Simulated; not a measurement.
# Gate voltage at the highest density: 1T-GeS2 monolayer

A layer charged from two gates alike needs a voltage that grows with the carrier density; the slope is e over the total capacitance.

**Method.** Plane waves with PAW datasets (the program's set soft_2), LDA; isolated slab, charged sheets 4 Å from the outer atoms behind model barriers, atoms held, Fermi-Dirac smearing of 0.02585 eV. The voltage is that of the gates (their mean) against the layer's Fermi level, from the uncharged case, which has a gap of 0.57 eV.

```
  run  added electrons (10¹³ per cm²)  gate voltage (V)
run 1                           −1.00             −0.55
run 2                           −2.00             −0.85
run 3                           −4.00             −1.44
run 4                           −7.00             −2.32
run 5                          −11.00                 ?
```

Q: Estimate the withheld value from the rows shown.

A least-squares line through the 4 rows shown has slope 0.2948 and intercept −0.2582; no row lies more than 0.01 V off it. The capacitance is 1.602/0.2948 = 5.43 µF/cm², against 4.43 µF/cm² for plates 4 Å apart in vacuum on both sides; it is the larger, as where the added charge has its centre outside the outer atoms (not examined here). The intercept is mostly the shift of the Fermi level from inside the gap to the band edge. At −11.00 it gives 0.2948 × (−11.00) + (−0.2582) = −3.50 V, beyond the rows fitted. Rounding and scatter of the rows alone allow about ±0.012 V there.

The run itself gives −3.48 V: a miss of +0.02 V, or 0.6 % of the value. The capacitance rises a little towards the highest density.

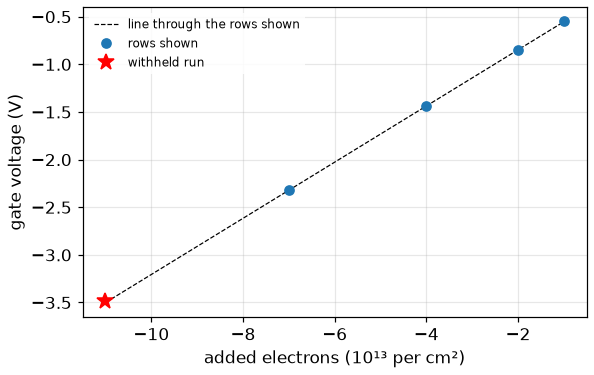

The fit and the withheld run.

**Limits.** The gates are model sheets, not atoms, and low densities sample few k-points.

Wall times in the study that this comes from, which may hold more runs than are used here (LDA, GeS2, 3 atoms, cutoff 420 eV), all on 4 threads of Intel Xeon Platinum 8488C (Sapphire Rapids), shared host:

| run | charge | k-mesh | wall time |
| --- | --- | --- | --- |
| cell relaxation | 0 | 12×12×1 | 12 s |
| SCF, bands and DOS | 0 | 48×48×1 | 38 s |
| SCF and bands | +0.009826 | 48×48×1 | 36 s |
| SCF and bands | +0.019652 | 48×48×1 | 35 s |
| SCF and bands | +0.039306 | 48×48×1 | 39 s |
| SCF and bands | +0.068784 | 48×48×1 | 35 s |
| SCF and bands | +0.10809 | 48×48×1 | 36 s |
| SCF, bands and DOS | -0.019652 | 48×48×1 | 38 s |
| SCF, bands and DOS | -0.058958 | 48×48×1 | 39 s |

[Logs are printed without paths, hosts, clocks, repeated set-up lines and the standing remarks that a program may print on its own settings, such as how far it seeks lower states.]
